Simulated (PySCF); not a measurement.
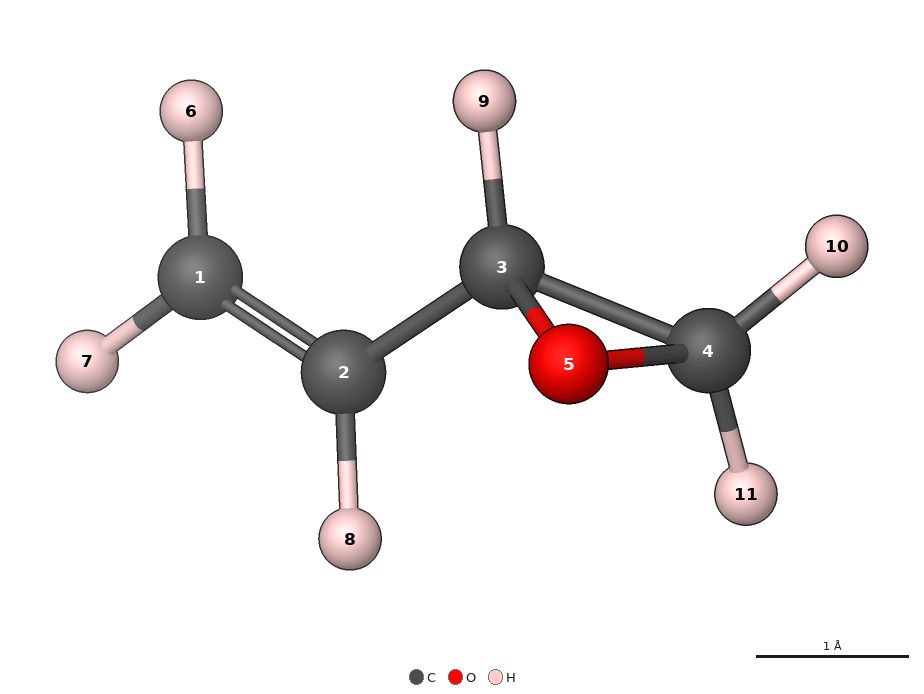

The geometry was computed by an optimisation with PBE0-D3(BJ)/def2-SVP. No frequency run is at hand to confirm it as a minimum.

List the bonds and their lengths.

```json
{"bond": "C1–C2", "length (Å)": "1.334", "order": "double"}
{"bond": "C1–H6", "length (Å)": "1.095", "order": "single"}
{"bond": "C1–H7", "length (Å)": "1.092", "order": "single"}
{"bond": "C2–C3", "length (Å)": "1.475", "order": "single"}
{"bond": "C2–H8", "length (Å)": "1.096", "order": "single"}
{"bond": "C3–C4", "length (Å)": "1.470", "order": "single"}
{"bond": "C3–O5", "length (Å)": "1.417", "order": "single"}
{"bond": "C3–H9", "length (Å)": "1.099", "order": "single"}
{"bond": "C4–O5", "length (Å)": "1.403", "order": "single"}
{"bond": "C4–H10", "length (Å)": "1.098", "order": "single"}
{"bond": "C4–H11", "length (Å)": "1.098", "order": "single"}
```

The PBE0-D3(BJ)/def2-SVP geometry optimisation behind this (11 atoms in its input) took 14 s on one thread (processor not recorded).
